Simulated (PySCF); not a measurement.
# C2H2FGe (SMILES C#[C][GeH][F]) at UMP2/ANO-RCC-VDZP (sfX2C)

What is the vertical ionisation energy of C2H2FGe at UMP2/ANO-RCC-VDZP (sfX2C)? Input form: a Python script.

Program for the calculation: PySCF 2.14.0.

1 further run of the same task is left out (it didn't finish).

**1. The system as given**

C2H2FGe has 6 atoms, charge 0, and is taken as a doublet. As SMILES, `C#[C][GeH][F]`. The coordinates come from a PBE0-D4/def2-TZVP relaxation.

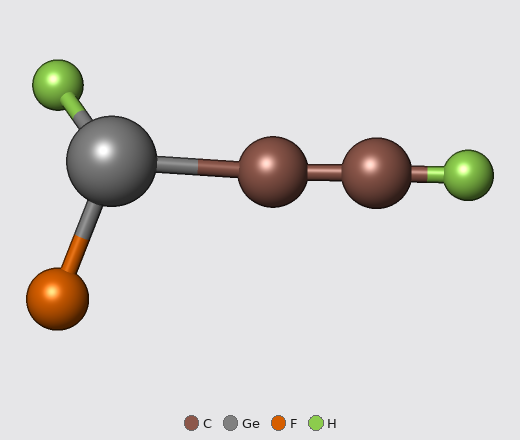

Viewed from a chosen angle; carbon brown, germanium grey, fluorine orange, hydrogen green.

**2. A single-point energy at UMP2/ANO-RCC-VDZP (sfX2C)**

calc.py reads:

```python
from pyscf import gto, scf, mp

mol = gto.Mole()
mol.atom = '''
C     -0.259200     0.074500    -1.769000
C      0.006200     0.034600    -0.591400
Ge     0.661100    -0.021100     1.180400
F     -0.021800    -1.442400     1.919600
H     -0.516900     0.107000    -2.803300
H      0.172500     1.183400     2.017600
'''
mol.max_memory = 1860
mol.verbose = 4
mol.basis = 'ano-rcc-vdzp'
mol.spin = 1
mol.build()

hf = scf.UHF(mol)
hf = hf.sfx2c1e()
hf.conv_tol = 1e-10
hf.kernel()
if not hf.converged:
    hf = hf.newton().run(hf.mo_coeff, hf.mo_occ)

pt = mp.MP2(hf, frozen=12).run()
energy = pt.e_tot
print('Final energy', energy)
```

Launch:

```
$ OMP_NUM_THREADS=1 python calc.py
```

Log:

```text
PySCF version 2.14.0

[INPUT] num. atoms = 6
[INPUT] num. electrons = 55
[INPUT] charge = 0
[INPUT] spin (= nelec alpha-beta = 2S) = 1
[INPUT] symmetry False subgroup None
[INPUT] Mole.unit = angstrom
[INPUT] Symbol           X                Y                Z      unit          X                Y                Z       unit  Magmom
[INPUT]  1 C     -0.259200000000   0.074500000000  -1.769000000000 AA   -0.489817011487   0.140784596280  -3.342925514356 Bohr   0.0
[INPUT]  2 C      0.006200000000   0.034600000000  -0.591400000000 AA    0.011716301972   0.065384523910  -1.117584030068 Bohr   0.0
[INPUT]  3 Ge     0.661100000000  -0.021100000000   1.180400000000 AA    1.249297940950  -0.039873221228   2.230632717437 Bohr   0.0
[INPUT]  4 F     -0.021800000000  -1.442400000000   1.919600000000 AA   -0.041196029516  -2.725740962073   3.627518268715 Bohr   0.0
[INPUT]  5 H     -0.516900000000   0.107000000000  -2.803300000000 AA   -0.976799433788   0.202200695328  -5.297469244993 Bohr   0.0
[INPUT]  6 H      0.172500000000   1.183400000000   2.017600000000 AA    0.325977756487   2.236301895810   3.812711428922 Bohr   0.0

nuclear repulsion = 231.057595511116
number of shells = 16
number of NR pGTOs = 349
number of NR cGTOs = 79
basis = ano-rcc-vdzp
ecp = {}

******** <class 'pyscf.x2c.sfx2c1e.sfX2C1eUHF'> ********
method = sfX2C1eUHF
initial guess = minao
damping factor = 0
level_shift factor = 0
DIIS = <class 'pyscf.scf.diis.CDIIS'>
diis_start_cycle = 1
diis_space = 8
diis_damp = 0
SCF conv_tol = 1e-10
SCF conv_tol_grad = None
SCF max_cycles = 50
direct_scf = True
direct_scf_tol = 1e-13
number electrons alpha = 28  beta = 27

******** <class 'pyscf.x2c.sfx2c1e.SpinFreeX2CHelper'> ********
approx = 1e
xuncontract = 1
Set gradient conv threshold to 1e-05
init E= -2273.81070183648
[... the frontier-level lines of each cycle are left out ...]

cycle= 1 E= -2273.44760911596  delta_E= 0.363  |g|= 0.405  |ddm|= 2.38
cycle= 2 E= -2273.50974454061  delta_E= -0.0621  |g|= 0.291  |ddm|= 0.584
cycle= 3 E= -2273.53837187558  delta_E= -0.0286  |g|= 0.0447  |ddm|= 0.19
cycle= 4 E= -2273.54071923064  delta_E= -0.00235  |g|= 0.0125  |ddm|= 0.109
cycle= 5 E= -2273.54101132446  delta_E= -0.000292  |g|= 0.00654  |ddm|= 0.0389
cycle= 6 E= -2273.54108858906  delta_E= -7.73e-05  |g|= 0.0047  |ddm|= 0.0157
cycle= 7 E= -2273.5411487347  delta_E= -6.01e-05  |g|= 0.00351  |ddm|= 0.015
cycle= 8 E= -2273.5412090611  delta_E= -6.03e-05  |g|= 0.00303  |ddm|= 0.017
cycle= 9 E= -2273.54126642443  delta_E= -5.74e-05  |g|= 0.00273  |ddm|= 0.0175
cycle= 10 E= -2273.54133907207  delta_E= -7.26e-05  |g|= 0.00241  |ddm|= 0.0249
cycle= 11 E= -2273.54142968767  delta_E= -9.06e-05  |g|= 0.00193  |ddm|= 0.0381
cycle= 12 E= -2273.54148891306  delta_E= -5.92e-05  |g|= 0.0015  |ddm|= 0.0343
cycle= 13 E= -2273.54151525162  delta_E= -2.63e-05  |g|= 0.00121  |ddm|= 0.0198
cycle= 14 E= -2273.54153155643  delta_E= -1.63e-05  |g|= 0.000929  |ddm|= 0.0158
cycle= 15 E= -2273.54154454749  delta_E= -1.3e-05  |g|= 0.000523  |ddm|= 0.0204
cycle= 16 E= -2273.54154715293  delta_E= -2.61e-06  |g|= 0.000346  |ddm|= 0.0084
cycle= 17 E= -2273.54154774612  delta_E= -5.93e-07  |g|= 0.000169  |ddm|= 0.00359
cycle= 18 E= -2273.54154789001  delta_E= -1.44e-07  |g|= 8.14e-05  |ddm|= 0.00239
cycle= 19 E= -2273.54154790414  delta_E= -1.41e-08  |g|= 5.06e-05  |ddm|= 0.000517
cycle= 20 E= -2273.54154790551  delta_E= -1.37e-09  |g|= 3.32e-05  |ddm|= 0.000306
cycle= 21 E= -2273.54154790971  delta_E= -4.2e-09  |g|= 2.37e-05  |ddm|= 0.000142
cycle= 22 E= -2273.54154791291  delta_E= -3.21e-09  |g|= 1.76e-05  |ddm|= 0.000146
cycle= 23 E= -2273.54154791484  delta_E= -1.93e-09  |g|= 1.26e-05  |ddm|= 0.000123
cycle= 24 E= -2273.54154791589  delta_E= -1.05e-09  |g|= 9.45e-06  |ddm|= 9.39e-05
cycle= 25 E= -2273.54154791658  delta_E= -6.93e-10  |g|= 7.83e-06  |ddm|= 7.88e-05
cycle= 26 E= -2273.54154791701  delta_E= -4.27e-10  |g|= 6.65e-06  |ddm|= 5.88e-05
cycle= 27 E= -2273.54154791748  delta_E= -4.78e-10  |g|= 4.97e-06  |ddm|= 7.58e-05
cycle= 28 E= -2273.5415479178  delta_E= -3.17e-10  |g|= 3.68e-06  |ddm|= 7.03e-05
cycle= 29 E= -2273.54154791799  delta_E= -1.83e-10  |g|= 2.52e-06  |ddm|= 5.95e-05
cycle= 30 E= -2273.54154791808  delta_E= -9.55e-11  |g|= 1.42e-06  |ddm|= 5.91e-05
Extra cycle  E= -2273.54154791809  delta_E= -4.55e-12  |g|= 1.11e-06  |ddm|= 3.15e-06
converged SCF energy = -2273.54154791809  <S^2> = 0.8159424  2S+1 = 2.0648897

******** <class 'pyscf.mp.ump2.UMP2'> ********
nocc = (np.int64(16), np.int64(15)), nmo = (67, 67)
frozen orbitals 12
E(UMP2) = -2274.24345162518  E_corr = -0.701903707091972
E(SCS-UMP2) = -2274.20433145124  E_corr = -0.662783533152308
E_corr(same-spin) = -0.20711644079776
E_corr(oppo-spin) = -0.494787266294212
Final energy -2274.2434516251774
```

Run time: 22 s. Hardware: 1 thread of Intel Xeon Platinum 8488C (Sapphire Rapids), shared host; peak memory 0.22 GiB.

**3. The singlet cation at the same level**

run.py reads:

```python
from pyscf import gto, scf, mp

molecule = gto.Mole()
molecule.atom = '''
C     -0.259200     0.074500    -1.769000
C      0.006200     0.034600    -0.591400
Ge     0.661100    -0.021100     1.180400
F     -0.021800    -1.442400     1.919600
H     -0.516900     0.107000    -2.803300
H      0.172500     1.183400     2.017600
'''
molecule.charge = 1
molecule.spin = 0
molecule.basis = 'ano-rcc-vdzp'
molecule.verbose = 4
molecule.max_memory = 1860
molecule.build()

myscf = scf.RHF(molecule)
myscf = myscf.x2c()
myscf.conv_tol = 1e-10
myscf.kernel()
if not myscf.converged:
    myscf = myscf.newton().run(myscf.mo_coeff, myscf.mo_occ)

pt = mp.MP2(myscf, frozen=12).run()
e_final = pt.e_tot
print('E = %.10f Eh' % e_final)
```

Launch:

```
$ OMP_NUM_THREADS=1 python run.py
```

Log:

```text
PySCF version 2.14.0

[INPUT] num. atoms = 6
[INPUT] num. electrons = 54
[INPUT] charge = 1
[INPUT] spin (= nelec alpha-beta = 2S) = 0
[INPUT] symmetry False subgroup None
[INPUT] Mole.unit = angstrom
[INPUT] Symbol           X                Y                Z      unit          X                Y                Z       unit  Magmom
[INPUT]  1 C     -0.259200000000   0.074500000000  -1.769000000000 AA   -0.489817011487   0.140784596280  -3.342925514356 Bohr   0.0
[INPUT]  2 C      0.006200000000   0.034600000000  -0.591400000000 AA    0.011716301972   0.065384523910  -1.117584030068 Bohr   0.0
[INPUT]  3 Ge     0.661100000000  -0.021100000000   1.180400000000 AA    1.249297940950  -0.039873221228   2.230632717437 Bohr   0.0
[INPUT]  4 F     -0.021800000000  -1.442400000000   1.919600000000 AA   -0.041196029516  -2.725740962073   3.627518268715 Bohr   0.0
[INPUT]  5 H     -0.516900000000   0.107000000000  -2.803300000000 AA   -0.976799433788   0.202200695328  -5.297469244993 Bohr   0.0
[INPUT]  6 H      0.172500000000   1.183400000000   2.017600000000 AA    0.325977756487   2.236301895810   3.812711428922 Bohr   0.0

nuclear repulsion = 231.057595511116
number of shells = 16
number of NR pGTOs = 349
number of NR cGTOs = 79
basis = ano-rcc-vdzp
ecp = {}

******** <class 'pyscf.x2c.sfx2c1e.sfX2C1eRHF'> ********
method = sfX2C1eRHF
initial guess = minao
damping factor = 0
level_shift factor = 0
DIIS = <class 'pyscf.scf.diis.CDIIS'>
diis_start_cycle = 1
diis_space = 8
diis_damp = 0
SCF conv_tol = 1e-10
SCF conv_tol_grad = None
SCF max_cycles = 50
direct_scf = True
direct_scf_tol = 1e-13

******** <class 'pyscf.x2c.sfx2c1e.SpinFreeX2CHelper'> ********
approx = 1e
xuncontract = 1
Set gradient conv threshold to 1e-05
Initial guess from minao.
init E= -2273.81070183648
  HOMO = -0.313028084115015  LUMO = -0.136004871382557  gap/eV = 4.81705
cycle= 1 E= -2273.0914463644  delta_E= 0.719  |g|= 0.643  |ddm|= 3.24
  HOMO = -0.650909812269332  LUMO = -0.364454465984016  gap/eV = 7.79485
cycle= 2 E= -2273.16980906536  delta_E= -0.0784  |g|= 0.486  |ddm|= 0.89
  HOMO = -0.639956664012929  LUMO = -0.323873380291405  gap/eV = 8.60106
cycle= 3 E= -2273.206470026  delta_E= -0.0367  |g|= 0.0667  |ddm|= 0.299
  HOMO = -0.631653791211429  LUMO = -0.301197068134201  gap/eV = 8.99219
cycle= 4 E= -2273.20818256489  delta_E= -0.00171  |g|= 0.0187  |ddm|= 0.0988
  HOMO = -0.63055856300998  LUMO = -0.300690075756576  gap/eV = 8.97618
cycle= 5 E= -2273.20838133805  delta_E= -0.000199  |g|= 0.00888  |ddm|= 0.0377
  HOMO = -0.631394924198486  LUMO = -0.30088437954021  gap/eV = 8.99365
cycle= 6 E= -2273.20842376404  delta_E= -4.24e-05  |g|= 0.00407  |ddm|= 0.0142
  HOMO = -0.631426209619493  LUMO = -0.300658954246124  gap/eV = 9.00064
cycle= 7 E= -2273.20844633506  delta_E= -2.26e-05  |g|= 0.00188  |ddm|= 0.0137
  HOMO = -0.63134849000856  LUMO = -0.300524209955387  gap/eV = 9.00219
cycle= 8 E= -2273.20845286667  delta_E= -6.53e-06  |g|= 0.00105  |ddm|= 0.00812
  HOMO = -0.631388575773003  LUMO = -0.300399103531388  gap/eV = 9.00668
cycle= 9 E= -2273.20845435987  delta_E= -1.49e-06  |g|= 0.000506  |ddm|= 0.00357
  HOMO = -0.631429441160935  LUMO = -0.300405659840837  gap/eV = 9.00762
cycle= 10 E= -2273.20845494749  delta_E= -5.88e-07  |g|= 0.0002  |ddm|= 0.00294
  HOMO = -0.631391943164433  LUMO = -0.300407563379755  gap/eV = 9.00654
cycle= 11 E= -2273.20845502713  delta_E= -7.96e-08  |g|= 8.11e-05  |ddm|= 0.00111
  HOMO = -0.631412711718531  LUMO = -0.300405142061544  gap/eV = 9.00717
cycle= 12 E= -2273.20845503511  delta_E= -7.98e-09  |g|= 3.5e-05  |ddm|= 0.000345
  HOMO = -0.63141026590367  LUMO = -0.300404423371226  gap/eV = 9.00713
cycle= 13 E= -2273.20845503619  delta_E= -1.08e-09  |g|= 1.53e-05  |ddm|= 0.000102
  HOMO = -0.631409080042974  LUMO = -0.300403693374057  gap/eV = 9.00712
cycle= 14 E= -2273.20845503642  delta_E= -2.35e-10  |g|= 8.05e-06  |ddm|= 3.62e-05
  HOMO = -0.631409770055414  LUMO = -0.300403869698305  gap/eV = 9.00713
cycle= 15 E= -2273.20845503655  delta_E= -1.22e-10  |g|= 4.71e-06  |ddm|= 3.36e-05
  HOMO = -0.631409652772497  LUMO = -0.30040381673786  gap/eV = 9.00713
cycle= 16 E= -2273.20845503658  delta_E= -3.77e-11  |g|= 2.63e-06  |ddm|= 1.9e-05
  HOMO = -0.631409527599941  LUMO = -0.300404014282484  gap/eV = 9.00712
Extra cycle  E= -2273.20845503659  delta_E= -7.28e-12  |g|= 1.8e-06  |ddm|= 5.95e-06
converged SCF energy = -2273.20845503659

******** <class 'pyscf.mp.mp2.RMP2'> ********
nocc = 15, nmo = 67
frozen orbitals 12
E(RMP2) = -2273.91885372279  E_corr = -0.710398686195046
E(SCS-RMP2) = -2273.88146633007  E_corr = -0.673011293479061
E_corr(same-spin) = -0.207077457640378
E_corr(oppo-spin) = -0.503321228554668
E = -2273.9188537228 Eh
```

It took 17 s on 1 thread of Intel Xeon Platinum 8488C (Sapphire Rapids), shared host; peak memory 0.21 GiB.

**4. What came out**

Level: UMP2/ANO-RCC-VDZP (sfX2C), 12 core orbitals frozen.

```
                                                                   quantity           value
                                              doublet C2H2FGe: total energy  -2274.24345 Eh
                      doublet C2H2FGe: dipole moment (Hartree–Fock density)          3.26 D
doublet C2H2FGe: HOMO energy (Hartree–Fock orbitals) (highest over α and β)        -9.86 eV
 doublet C2H2FGe: LUMO energy (Hartree–Fock orbitals) (lowest over α and β)         0.26 eV
              doublet C2H2FGe: correlation energy (12 core orbitals frozen)      -701.9 mEh
                         doublet C2H2FGe: ⟨S²⟩ of the reference determinant           0.816
                                               singlet cation: total energy  -2273.91885 Eh
                        singlet cation: HOMO energy (Hartree–Fock orbitals)       -17.18 eV
                        singlet cation: LUMO energy (Hartree–Fock orbitals)        -8.17 eV
                      singlet cation: HOMO–LUMO gap (Hartree–Fock orbitals)         9.01 eV
               singlet cation: correlation energy (12 core orbitals frozen)      -710.4 mEh
                         vertical ionisation energy (to the singlet cation)        8.833 eV
```

In words: The vertical ionisation energy comes to 8.83 eV (204 kcal/mol). Only the singlet of the ionised species was computed; a triplet could lie lower. Mulliken charges (doublet C2H2FGe) of the mean-field density run from -0.64 on F4 to +1.26 on Ge3; they depend strongly on the basis.
